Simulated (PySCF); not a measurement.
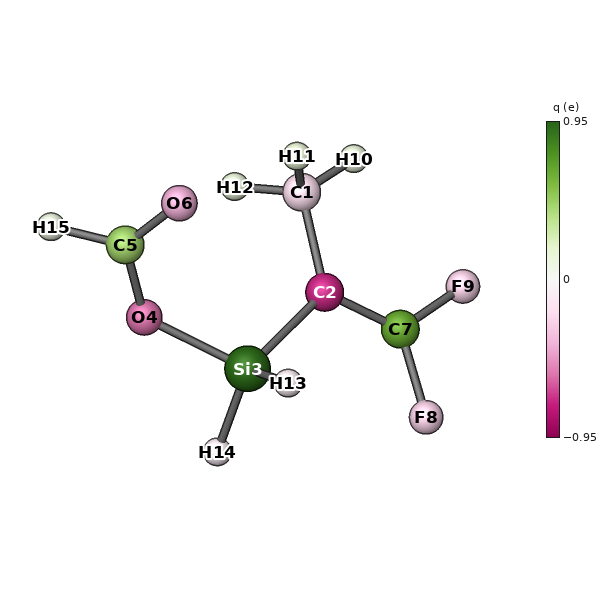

Atoms are coloured by their Mulliken charges. The geometry was computed by an optimisation with GFN2-xTB. No frequency run is at hand to confirm it as a minimum. Level of theory: PBE0/pcSseg-1, gas phase (PySCF 2.14.0).

### Which atom carries the highest charge (most positive or least negative)?

Si3 (0.91 e).

### And the lowest?

C2 (−0.72 e).

List the Mulliken charges.

```tsv
atom	value (e)
C1	−0.19
C2	−0.72
Si3	0.91
O4	−0.56
C5	0.45
O6	−0.40
C7	0.65
F8	−0.25
F9	−0.24
H10	0.13
H11	0.16
H12	0.13
H13	−0.07
H14	−0.10
H15	0.11
```

Mulliken values depend strongly on the basis set and can even reverse the polarity of a bond. The geometry is semi-empirical. Around Si such bond lengths and angles can be off by a tenth of an ångström or more and by several degrees, and values that hang on the shape move with them.

Time and hardware: the PBE0/pcSseg-1 NMR shielding run behind this (15 atoms in its input) took 1.8 min of wall time on one thread of Intel Xeon at 2.5 GHz, with a peak memory of 0.83 GiB. The host was shared, so the time is rough.
